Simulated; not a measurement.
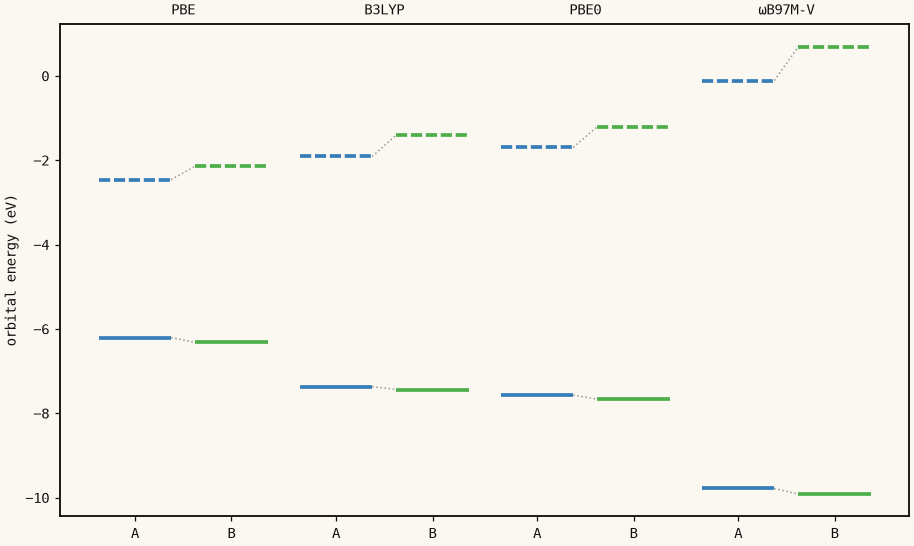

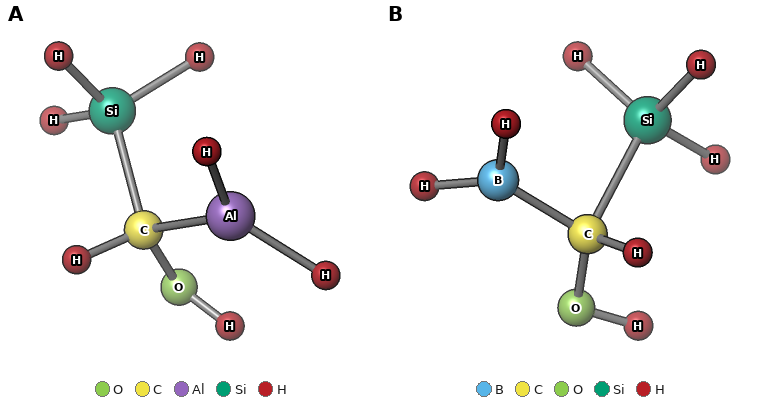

One change: A, CH₇AlOSi (SMILES O[C@@H]([AlH2])[SiH3]), becomes B, CH₇BOSi (SMILES B[C@@H](O)[SiH3]). AlH₂ on C is replaced by BH₂. HOMO (solid) and LUMO (dashed) computed in def2-TZVPP at PBE0-D4/def2-TZVP geometries, both minima by their frequencies, gas phase. Empty levels above zero depend strongly on the basis.

### What does the change do to HOMO and LUMO?

PBE: the HOMO falls by 0.11 eV, the LUMO rises by 0.32 eV, and the separation goes from 3.75 to 4.18 eV. B3LYP: the HOMO falls by 0.07 eV, the LUMO rises by 0.51 eV, and the separation goes from 5.45 to 6.04 eV. PBE0: the HOMO falls by 0.10 eV, the LUMO rises by 0.49 eV, and the separation goes from 5.87 to 6.47 eV. ωB97M-V: the HOMO falls by 0.13 eV, the LUMO rises by 0.80 eV, and the separation goes from 9.67 to 10.61 eV.

### Do the functionals agree on the effect?

They agree on the direction for both levels; the HOMO shift lies between −0.13 and −0.07 eV and the LUMO shift between 0.32 and 0.80 eV, while the separations themselves differ by up to 6.4 eV between functionals.
